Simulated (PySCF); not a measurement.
Single-point calculation, with input and output: C3H5F5Si

The run: single-point calculation of C3H5F5Si. Method and program: CAM-B3LYP/6-311G** single-point energy, IEF-PCM water (PySCF 2.14.0).

The geometry comes from this level: GFN2-xTB.

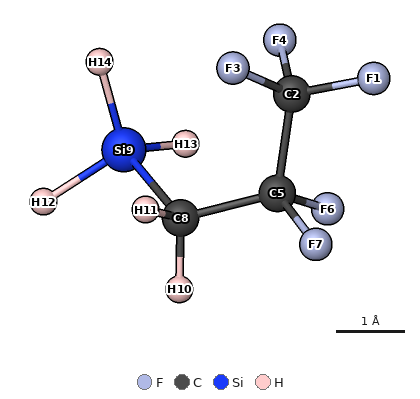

The structure (ball-and-stick view, seen at a tilt; atoms are numbered from 1 in the order of the input).

Input file
```
{"job": {"xc": "CAM-B3LYP", "basis": "6-311G**", "solvent": "water", "kind": "sp"}, "charge": 0, "multiplicity": 1}
F     -2.781863     0.313018     0.685704
C     -1.504876     0.529434     0.389942
F     -1.458153     1.558147    -0.463177
F     -0.894274     0.925428     1.511966
C     -0.810407    -0.720014    -0.200414
F     -0.684012    -1.619522     0.810931
F     -1.691087    -1.288262    -1.073814
C      0.508691    -0.426278    -0.852768
Si     1.796865     0.340951     0.345817
H      0.877944    -1.373910    -1.246429
H      0.322637     0.228588    -1.703060
H      3.076743     0.148519    -0.333872
H      1.740551    -0.379192     1.611805
H      1.500563     1.762619     0.495201
```

The first line tells a small driver script what to run in PySCF; the rest is the geometry in Å.

Command:
```bash
OMP_NUM_THREADS=1 python <driver script> task.json out
```

The program's output
```
coarse grid: 13416 points
cycle   1  E = -905.7694889622  dE =  1.430e+00  |g| = 1.266e+00  |ddm| = 2.956e+00
cycle   2  E = -905.6069155774  dE =  1.626e-01  |g| = 1.724e+00  |ddm| = 1.494e+00
cycle   3  E = -906.0364288144  dE = -4.295e-01  |g| = 6.961e-02  |ddm| = 8.370e-01
cycle   4  E = -906.0370802830  dE = -6.515e-04  |g| = 3.780e-02  |ddm| = 6.237e-02
cycle   5  E = -906.0373432872  dE = -2.630e-04  |g| = 8.987e-03  |ddm| = 2.790e-02
cycle   6  E = -906.0373573150  dE = -1.403e-05  |g| = 2.718e-03  |ddm| = 6.437e-03
cycle   7  E = -906.0373583645  dE = -1.049e-06  |g| = 7.429e-04  |ddm| = 2.108e-03
final grid: 130432 points
cycle   8  E = -906.0611039298  dE = -3.597e-05  |g| = 6.361e-03  |ddm| = 1.569e-02
cycle   9  E = -906.0611016159  dE =  2.314e-06  |g| = 7.573e-03  |ddm| = 6.976e-03
cycle  10  E = -906.0611096877  dE = -8.072e-06  |g| = 4.107e-04  |ddm| = 3.648e-03
cycle  11  E = -906.0611097126  dE = -2.491e-08  |g| = 1.942e-04  |ddm| = 3.853e-04
cycle  12  E = -906.0611097200  dE = -7.306e-09  |g| = 3.315e-05  |ddm| = 1.404e-04
cycle  13  E = -906.0611097202  dE = -2.256e-10  |g| = 1.109e-05  |ddm| = 3.352e-05
```

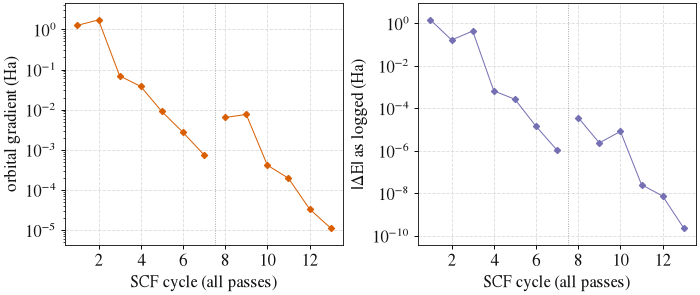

Convergence of the self-consistent field: orbital gradient and size of the energy change against the SCF cycle. The dotted line marks the change from a coarse to the final integration grid. The first 7 cycles use a coarse grid, the final grid takes over at cycle 8, and the field converges after 13 cycles in all.

```
converged SCF energy = -906.0611097202
```

Summary

- outcome: converged
- total energy: −906.061110 hartree
- HOMO: −10.85 eV
- LUMO: 1.74 eV
- dipole moment: 2.72 D
- hardware: 1 CPU thread, shared host
- wall time: 16 s
- peak memory: 0.75 GiB

Hardware used: one thread of Arm Neoverse V2. The machine was shared with other jobs.
